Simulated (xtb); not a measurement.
Si₂F₆: geometry relaxation (part 1 of 2)

- system: Si₂F₆
- method: GFN2-xTB (xtb 6.7.1 later snapshot)

The geometry comes from this level: GFN2-xTB.

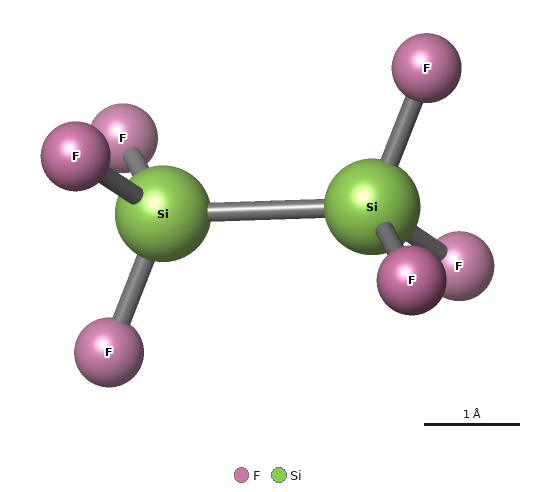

The structure as given in the input (ball-and-stick view, seen at a tilt).

Input (geom.xyz):
```
8

F      0.41541    -1.85976     1.26184
Si     0.76145    -0.81801     0.12126
F      0.97373    -1.70780    -1.17026
F      2.21350    -0.30600     0.48715
Si    -0.76059     0.81699    -0.12272
F     -0.99017     1.69445     1.17453
F     -0.40477     1.87488    -1.24503
F     -2.20856     0.30526    -0.50678
```

File xcontrol:
```
$chrg 0
$spin 0
$end
```

Machine: 1 thread of Arm Neoverse V2, 24 GiB of memory available, shared host.

Launched with:
```bash
xtb geom.xyz -I xcontrol --opt vtight -P 1 | tee out.txt
```

Log:
```
* xtb version 6.7.1
   ID    Z sym.   atoms
    1    9 F      1, 3, 4, 6-8
    2   14 Si     2, 5

           -------------------------------------------------
          |                Calculation Setup                |
           -------------------------------------------------

          program call               : xtb geom.xyz -I xcontrol --opt vtight -P 1
          coordinate file            : geom.xyz
          omp threads                :                     1

           -------------------------------------------------
          |                 G F N 2 - x T B                 |
           -------------------------------------------------

      * Hamiltonian:
        H0-scaling (s, p, d)           1.850000    2.230000    2.230000
        zeta-weighting                 0.500000
      * Dispersion:
        s8                             2.700000
        a1                             0.520000
        a2                             5.000000
        s9                             5.000000
      * Repulsion:
        kExp                           1.500000    1.000000
        rExp                           1.000000
      * Coulomb:
        alpha                          2.000000
        third order                    shell-resolved
        anisotropic                    true
        a3                             3.000000
        a5                             4.000000
        cn-shift                       1.200000
        cn-exp                         4.000000
        max-rad                        5.000000

          ...................................................
          :                      SETUP                      :
          :.................................................:
          :  # basis functions                  44          :
          :  # atomic orbitals                  42          :
          :  # shells                           18          :
          :  # electrons                        50          :
          :  max. iterations                   250          :
          :  Hamiltonian                  GFN2-xTB          :
          :  restarted?                      false          :
          :  GBSA solvation                  false          :
          :  PC potential                    false          :
          :  electronic temp.          300.0000000     K    :
          :  accuracy                    1.0000000          :
          :  -> integral cutoff          0.2500000E+02      :
          :  -> integral neglect         0.1000000E-07      :
          :  -> SCF convergence          0.1000000E-05 Eh   :
          :  -> wf. convergence          0.1000000E-03 e    :
          :  Broyden damping             0.4000000          :
          :  net charge                          0          :
          :  unpaired electrons                  0          :
          ...................................................

 iter      E             dE          RMSdq      gap      omega  full diag
   1    -32.2620897 -0.322621E+02  0.784E+00    6.61       0.0  T
   2    -32.3231772 -0.610875E-01  0.469E+00    6.18       1.0  T
   3    -32.3286807 -0.550348E-02  0.174E+00    6.34       1.0  T
   4    -32.3300189 -0.133823E-02  0.709E-01    6.22       1.0  T
   5    -32.3261267  0.389229E-02  0.112E+00    6.35       1.0  T
   6    -32.3308865 -0.475988E-02  0.182E-01    6.27       1.0  T
   7    -32.3309987 -0.112130E-03  0.881E-02    6.26       1.0  T
   8    -32.3310283 -0.296735E-04  0.137E-02    6.25       2.6  T
   9    -32.3310288 -0.434945E-06  0.915E-03    6.26       3.9  T
  10    -32.3310291 -0.310750E-06  0.406E-04    6.26      87.2  T
  11    -32.3310291 -0.275080E-09  0.344E-04    6.26     102.7  T

   *** convergence criteria satisfied after 11 iterations ***

         #    Occupation            Energy/Eh            Energy/eV
      -------------------------------------------------------------
         1        2.0000           -0.9865571             -26.8456
       ...           ...                  ...                  ...
        19        2.0000           -0.5541276             -15.0786
        20        2.0000           -0.5540796             -15.0773
        21        2.0000           -0.5534435             -15.0600
        22        2.0000           -0.5533543             -15.0575
        23        2.0000           -0.5532249             -15.0540
        24        2.0000           -0.5530212             -15.0485
        25        2.0000           -0.4859919             -13.2245 (HOMO)
        26                         -0.2560935              -6.9687 (LUMO)
        27                         -0.2558296              -6.9615
        28                         -0.1526802              -4.1546
        29                         -0.1382791              -3.7628
        30                         -0.1378996              -3.7524
       ...                                ...                  ...
        42                          1.0653772              28.9904
      -------------------------------------------------------------
                  HL-Gap            0.2298984 Eh            6.2559 eV
             Fermi-level           -0.3710427 Eh          -10.0966 eV

 SCC (total)                   0 d,  0 h,  0 min,  0.006 sec
 SCC setup                      ...        0 min,  0.000 sec (  0.942%)
 Dispersion                     ...        0 min,  0.000 sec (  0.440%)
 classical contributions        ...        0 min,  0.000 sec (  0.082%)
 integral evaluation            ...        0 min,  0.001 sec ( 15.748%)
 iterations                     ...        0 min,  0.003 sec ( 55.713%)
 molecular gradient             ...        0 min,  0.002 sec ( 25.449%)
 printout                       ...        0 min,  0.000 sec (  1.454%)

         :::::::::::::::::::::::::::::::::::::::::::::::::::::
         ::                     SUMMARY                     ::
         :::::::::::::::::::::::::::::::::::::::::::::::::::::
         :: total energy             -32.232039834640 Eh    ::
         :: gradient norm              0.000529726042 Eh/a0 ::
         :: HOMO-LUMO gap              6.255854901095 eV    ::
         ::.................................................::
         :: SCC energy               -32.331023436725 Eh    ::
         :: -> isotropic ES            0.085758184897 Eh    ::
         :: -> anisotropic ES          0.001535286012 Eh    ::
         :: -> anisotropic XC         -0.006891862117 Eh    ::
         :: -> dispersion             -0.005791207607 Eh    ::
         :: repulsion energy           0.098983602085 Eh    ::
         :: add. restraining           0.000000000000 Eh    ::
         :: total charge              -0.000000000000 e     ::
         :::::::::::::::::::::::::::::::::::::::::::::::::::::

      -----------------------------------------------------------
     |                   =====================                   |
     |                        A N C O P T                        |
     |                   =====================                   |
     |               Approximate Normal Coordinate               |
     |                Rational Function Optimizer                |
      -----------------------------------------------------------

          ...................................................
          :                      SETUP                      :
          :.................................................:
          :   optimization level         verytight          :
          :   max. optcycles                   200          :
          :   ANC micro-cycles                  20          :
          :   degrees of freedom                18          :
          :.................................................:
          :   RF solver                   davidson          :
          :   write xtbopt.log                true          :
          :   linear?                        false          :
          :   energy convergence         0.1000000E-06 Eh   :
          :   grad. convergence          0.2000000E-03 Eh/α :
          :   maximum RF displ.          1.0000000          :
          :   Hlow (freq-cutoff)         0.1000000E-01      :
          :   Hmax (freq-cutoff)         5.0000000          :
          :   S6 in model hess.         20.0000000          :
          ...................................................

generating ANC from exact Hessian ...
Using Lindh-Hessian (1995)
 Shifting diagonal of input Hessian by    7.4721367424638620E-003
 Lowest  eigenvalues of input Hessian
    0.000000    0.000000    0.000000    0.000000    0.000000    0.000000
    0.010000    0.013341    0.013350    0.024068    0.024078    0.035602
    0.210702    0.210824    0.214641    0.214753    0.239400    0.286334
 Highest eigenvalues
    1.361036    1.418064    1.958551    1.961763    1.976938    1.979452

........................................................................
.............................. CYCLE    1 ..............................
........................................................................

 iter      E             dE          RMSdq      gap      omega  full diag
   1    -32.3310291 -0.323310E+02  0.130E-04    6.26       0.0  T
   2    -32.3310291 -0.565947E-10  0.528E-05    6.26     669.4  T
   3    -32.3310291 -0.913047E-11  0.170E-05    6.26    2085.8  T
     SCC iter.                  ...        0 min,  0.001 sec
     gradient                   ...        0 min,  0.002 sec
 * total energy  :   -32.2320398 Eh     change       -0.5173106E-09 Eh
   gradient norm :     0.0005296 Eh/α   predicted     0.0000000E+00 (-100.00%)
   displ. norm   :     0.0062528 α      lambda       -0.8816490E-06
   maximum displ.:     0.0043001 α      in ANC's #4, #2, #6, ...

........................................................................
.............................. CYCLE    2 ..............................
........................................................................

 iter      E             dE          RMSdq      gap      omega  full diag
   1    -32.3310019 -0.323310E+02  0.220E-02    6.26       0.0  T
   2    -32.3310020 -0.259548E-07  0.143E-02    6.26       2.5  T
   3    -32.3310020 -0.158091E-08  0.259E-03    6.26      13.6  T
   4    -32.3310020 -0.163156E-08  0.102E-03    6.26      34.6  T
   5    -32.3310020 -0.347180E-08  0.389E-04    6.26      90.9  T
   6    -32.3310020  0.985594E-10  0.212E-04    6.26     166.6  T
     SCC iter.                  ...        0 min,  0.002 sec
     gradient                   ...        0 min,  0.002 sec
 * total energy  :   -32.2320407 Eh     change       -0.8330362E-06 Eh
   gradient norm :     0.0003708 Eh/α   predicted    -0.4399649E-06 ( -47.19%)
   displ. norm   :     0.0059393 α      lambda       -0.8488528E-06
   maximum displ.:     0.0028700 α      in ANC's #2, #7, #9, ...

........................................................................
.............................. CYCLE    3 ..............................
........................................................................

 iter      E             dE          RMSdq      gap      omega  full diag
   1    -32.3310994 -0.323311E+02  0.270E-02    6.26       0.0  T
   2    -32.3310994 -0.326424E-07  0.179E-02    6.26       2.0  T
   3    -32.3310994  0.904564E-08  0.277E-03    6.26      12.7  T
   4    -32.3310994 -0.122920E-07  0.145E-03    6.26      24.4  T
   5    -32.3310994 -0.478480E-08  0.450E-04    6.26      78.6  T
   6    -32.3310994 -0.896989E-10  0.272E-04    6.26     130.1  T
     SCC iter.                  ...        0 min,  0.002 sec
     gradient                   ...        0 min,  0.002 sec
 * total energy  :   -32.2320411 Eh     change       -0.4172486E-06 Eh
   gradient norm :     0.0004388 Eh/α   predicted    -0.4231865E-06 (   1.42%)
   displ. norm   :     0.0053408 α      lambda       -0.5914400E-06
   maximum displ.:     0.0032092 α      in ANC's #6, #4, #1, ...

........................................................................
.............................. CYCLE    4 ..............................
........................................................................

 iter      E             dE          RMSdq      gap      omega  full diag
   1    -32.3310040 -0.323310E+02  0.214E-02    6.26       0.0  T
   2    -32.3310040 -0.189247E-07  0.146E-02    6.26       2.4  T
   3    -32.3310040  0.113790E-07  0.197E-03    6.26      18.0  T
   4    -32.3310040 -0.174081E-07  0.865E-04    6.26      40.9  T
   5    -32.3310040 -0.323020E-09  0.318E-04    6.26     111.1  T
     SCC iter.                  ...        0 min,  0.001 sec
     gradient                   ...        0 min,  0.002 sec
 * total energy  :   -32.2320413 Eh     change       -0.2392014E-06 Eh
   gradient norm :     0.0003106 Eh/α   predicted    -0.2947764E-06 (  23.23%)
   displ. norm   :     0.0026384 α      lambda       -0.1706424E-06
   maximum displ.:     0.0016744 α      in ANC's #2, #6, #4, ...

........................................................................
.............................. CYCLE    5 ..............................
........................................................................

 iter      E             dE          RMSdq      gap      omega  full diag
   1    -32.3310241 -0.323310E+02  0.793E-03    6.26       0.0  T
   2    -32.3310241 -0.611308E-08  0.558E-03    6.26       6.3  T
   3    -32.3310241  0.135335E-08  0.151E-03    6.26      23.5  T
   4    -32.3310241 -0.577572E-09  0.752E-04    6.26      47.0  T
   5    -32.3310242 -0.227990E-08  0.213E-04    6.26     165.7  T
     SCC iter.                  ...        0 min,  0.001 sec
     gradient                   ...        0 min,  0.002 sec
 * total energy  :   -32.2320415 Eh     change       -0.1516012E-06 Eh
   gradient norm :     0.0001047 Eh/α   predicted    -0.8666858E-07 ( -42.83%)
   displ. norm   :     0.0014561 α      lambda       -0.2903329E-07
   maximum displ.:     0.0012855 α      in ANC's #1, #6, #7, ...

........................................................................
.............................. CYCLE    6 ..............................
........................................................................
```

Time and hardware: the xtb run behind this (8 atoms in its input) took 0.05 s (wall time) on one thread of Arm Neoverse V2. The machine was shared with other jobs, which can slow a run.
